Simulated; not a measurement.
## HF: single-point calculation

- system: HF
- method: revPBE0/def2-TZVPD, RKS, dispersion D4

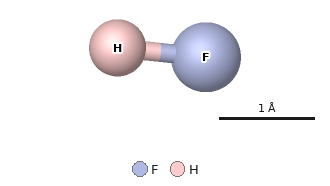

**Figure 1.** The structure (ball-and-stick view, seen at a tilt). Bond lengths as drawn: F–H 0.96 Å.

The input:
```yaml
crystal:
  periodic: [false, false, false]
  atoms:
    - {symbol: F, position_ang: [-0.517440, 0.980320, 1.280190]}
    - {symbol: H, position_ang: [-0.268260, 0.623250, 0.420720]}
basis:
  gaussian:
    orbitals: def2-TZVPD
    ghost_atoms: [{symbol: C, position_ang: [0.192520, -0.227420, -0.765770]}, {symbol: S, position_ang: [0.701470, -1.597190, -1.169580]}]
total_charge: 0
hamiltonian:
  xc: {name: revPBE0}
  dispersion: d4
```

Launch command:
```bash
dft run job.yaml --threads 1 --pin off --max-ram 2610MiB --events-out events.jsonl --progress --plain --runs-dir runs
```

The program's output:
```
Functional definition: revPBE0
  name "revPBE0"
  parameter a = 0.25
  parameter kappa = 1.245
  parameter beta = 0.06672455060314922
  exchange = (1 - a)*pbe_x(kappa = kappa, mu = beta*pi^2/3) + a*exact_x
  correlation = pbe_c(beta = beta)
693 factors; their error is unknown
mean field evaluation 1: about -2731.7665 eV, gradient 3.1e1 eV
mean field evaluation 2: about -2729.8666 eV, gradient 4.9e1 eV
mean field evaluation 4: about -2733.1463 eV, gradient 1.6e-1 eV
mean field evaluation 8: about -2733.1534 eV, gradient 9.2e-3 eV
mean field -2733.15344522 eV, -100.4415365138 hartree, gradient 5.3e-5 eV, S^2 0.000000; 0 other end points of the search recorded, 0 dependent functions left out
reference -2733.15347906 eV, -100.4415377573 hartree; 5, 5 occupied and 127, 127 virtual orbitals, 693 factors
Total energy: -2733.15840339 eV, -100.4417187233 hartree
```

Summary:

```csv
quantity,value
outcome,converged
total energy,−100.441719 hartree
SCF energy,−100.441538 hartree
dispersion energy,−0.000181 hartree
basis functions,132
SCF solution under orbital rotations,stable
hardware,"1 thread of Intel Xeon @ 2.70GHz, 189 GiB of memory available, shared host"
wall time,1.4 s
peak memory,0.18 GiB
```
